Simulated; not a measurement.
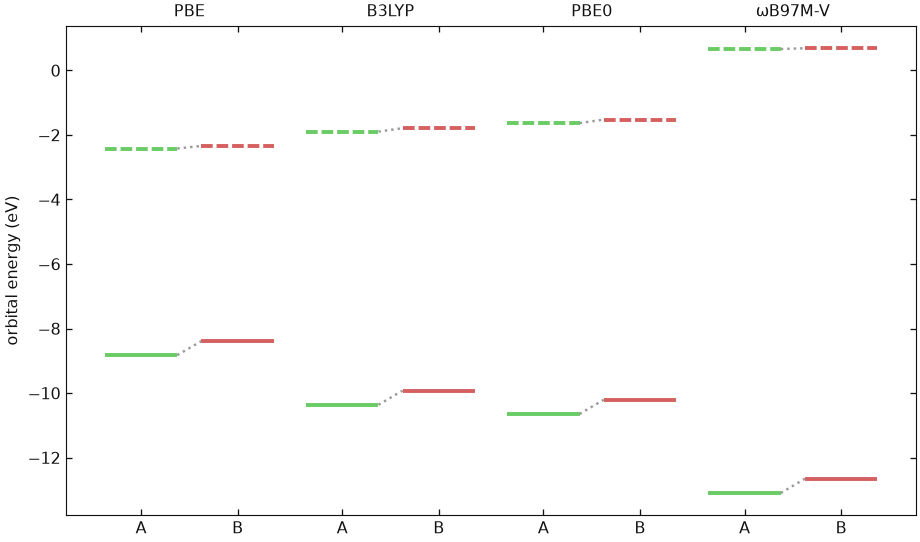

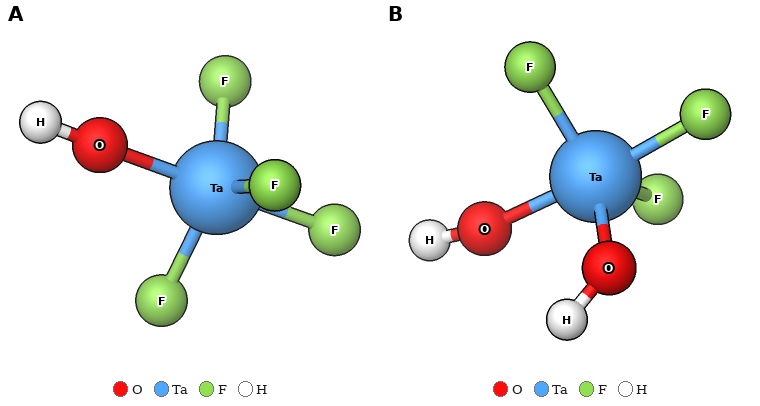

One change: A, TaHOF₄ (SMILES [OH][Ta]([F])([F])([F])[F]), becomes B, TaH₂O₂F₃ (SMILES [OH][Ta]([OH])([F])([F])[F]). F on Ta is replaced by OH. HOMO (solid) and LUMO (dashed) computed in def2-TZVPP at PBE0-D4/def2-TZVP geometries, both minima by their frequencies, gas phase. Empty levels above zero depend strongly on the basis.

What does the change do to HOMO and LUMO?

Answer. PBE: the HOMO rises by 0.44 eV, the LUMO rises by 0.08 eV, and the separation goes from 6.40 to 6.05 eV. B3LYP: the HOMO rises by 0.44 eV, the LUMO rises by 0.11 eV, and the separation goes from 8.47 to 8.14 eV. PBE0: the HOMO rises by 0.44 eV, the LUMO rises by 0.11 eV, and the separation goes from 9.02 to 8.68 eV. ωB97M-V: the HOMO rises by 0.44 eV, the LUMO rises by 0.02 eV, and the separation goes from 13.76 to 13.34 eV.

Do the functionals agree on the effect?

Answer. They agree on the direction for both levels; the HOMO shift lies between 0.44 and 0.44 eV and the LUMO shift between 0.02 and 0.11 eV, while the separations themselves differ by up to 7.4 eV between functionals.

Caveats: core potentials past krypton; spin-orbit coupling is left out, and with Ta it can shift these values.
